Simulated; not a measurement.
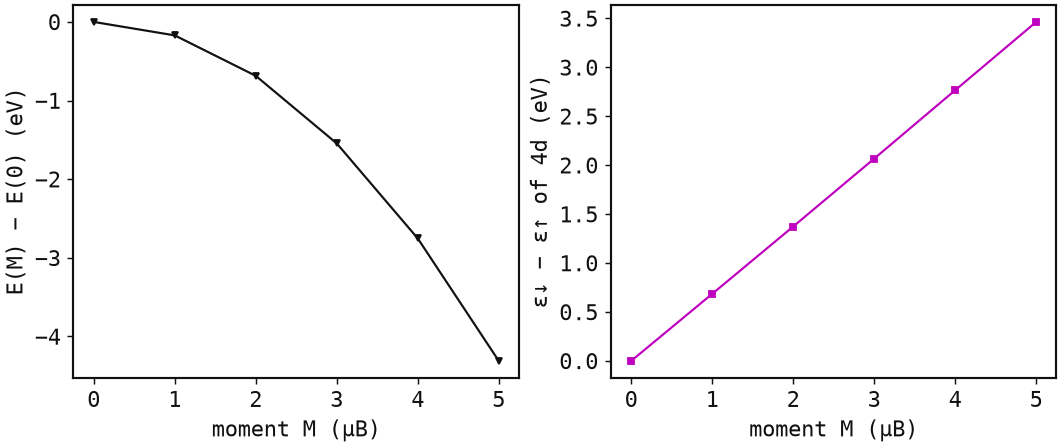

For Tc⁺ in [Kr] 4d5 5s1, the spin moment of the 4d shell is fixed at a series of values. Level of theory: scalar-relativistic Kohn-Sham, PBE, spin-polarised, spherical densities, finite nucleus. Computed with the in-house radial solver. The plot shows the energy and the exchange splitting.

Describe both curves.

The energy falls with the moment, to −4.31 eV at M = 5 μB, the largest moment run, in line with Hund's first rule (at fractional spins the functional's fractional-spin error adds to the fall). A fit E = −I M²/4 gives an exchange integral I of about 0.69 eV, and the exchange splitting grows nearly in proportion to M, to 3.46 eV (0.69 eV per μB).

Cost: 6 timed runs behind this took 0.2 to 0.21 s of wall time each (median 0.21 s), on one thread (processor not recorded).
